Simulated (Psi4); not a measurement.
## Stability calculation of ZrO

- system: ZrO, SMILES [O][Zr]
- method: B97-3/def2-SV(P), UKS (Psi4 1.11)

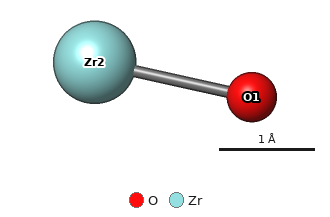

Fig. 1: The structure (ball-and-stick view, seen at an oblique angle; atoms are numbered from 1 in the order of the input). Sticks mark near contacts. Bond lengths as drawn: O–Zr 1.71 Å.

## Input (input.dat)
```
memory 1.6 GB

molecule mol {
  0 1
  O
  Zr 1 r2

  r2 = 1.7116
  units angstrom
}

set reference uks
set stability_analysis follow

result = energy('b97-3/def2-SV(P)')
print_variables()
```

Run on 1 thread of Intel Xeon (Granite Rapids), 64 GiB of memory available, shared host.

Run as:
```bash
psi4 input.dat output.dat -n 1
```

## What the program printed
```
Psi4 1.11 release

psi4.driver.p4util.exceptions.ValidationError: Stability analysis root following is only available for unrestricted Hartree--Fock, not present UKS

Printing out the relevant lines from the Psithon --> Python processed input file:
      units angstrom
    ""","mol")
    core.IO.set_default_namespace("mol")
    core.set_global_option("REFERENCE", "uks")
    core.set_global_option("STABILITY_ANALYSIS", "follow")
--> result = energy('b97-3/def2-SV(P)')
    print_variables()

!----------------------------------------------------------------------------------!
!                                                                                  !
!  Stability analysis root following is only available for unrestricted Hartree--  !
!     Fock, not present UKS                                                        !
!                                                                                  !
!----------------------------------------------------------------------------------!

    Psi4 run time: 0:00:00.03
```

## Outcome

| quantity | value |
| --- | --- |
| outcome | refused by the program |

## Diagnosis

The program refused the input: “Stability analysis root following is only available for unrestricted Hartree-- Fock, not present UKS”

The Psi4 run behind this (2 atoms in its input) lasted 0.74 s of wall time on one thread of Intel Xeon 6975P-C (Granite Rapids). The machine was shared with other jobs.
